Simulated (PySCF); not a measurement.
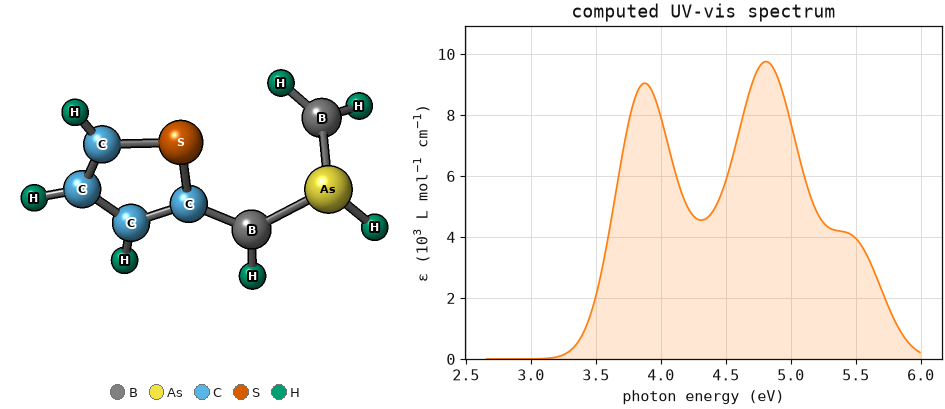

Computed absorption of C₄H₇AsB₂S, SMILES B[AsH]Bc1cccs1. Vertical TDDFT excitations, B3LYP/def2-SVPD, PySCF 2.14.0, at a GFN2-xTB geometry (no frequency check), gas phase. The lowest 8 singlet states are shown; each is broadened by a Gaussian of 1/e half-width 0.30 eV.

Which of the computed transitions is the brightest, and what character does the calculation give it?

S1 at 3.86 eV (321 nm), f = 0.162, mainly HOMO → LUMO (94 %).

Does any vertical transition fall in the visible?

No singlet lies below 3.1 eV (beyond 400 nm), so at this level no vertical transition falls in the visible.

Note: the tight-binding geometry is rougher than a DFT one and adds to the error; one conformer of a flexible molecule; core orbitals are frozen in the response.

Time and hardware: the TDDFT B3LYP/def2-SVPD run behind this (15 atoms in its input) needed 65 s of wall time on one thread of Arm Neoverse V1, with a peak memory of 0.93 GiB. The host was shared, so the time is rough.
